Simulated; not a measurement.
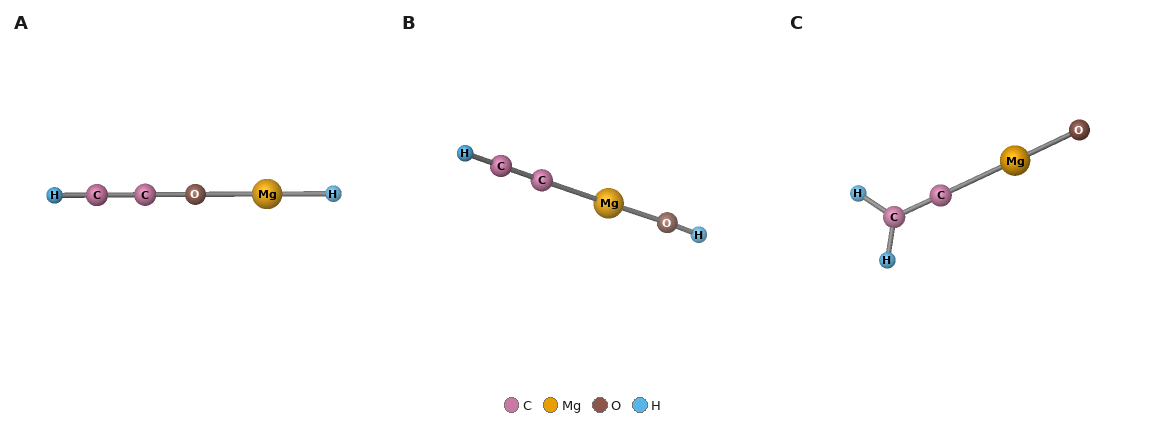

3 stationary structures of one formula. Geometries: PBE-D4/def2-SVP. Electronic energies: PBE-D4/def2-SVP, without zero-point energy. No frequency run is at hand to confirm each as a minimum.

### Rank them by energy, lowest first.

B is lowest (C∞v); A lies 68.1 kJ/mol above it (C∞v), C lies 362.7 kJ/mol above it.

Time and hardware: 3 timed runs behind this (inputs of 6 atoms) needed 12 to 32 s of wall time each, on 2 threads of Arm Neoverse N1. The hosts were shared with other jobs. The program was a development build.
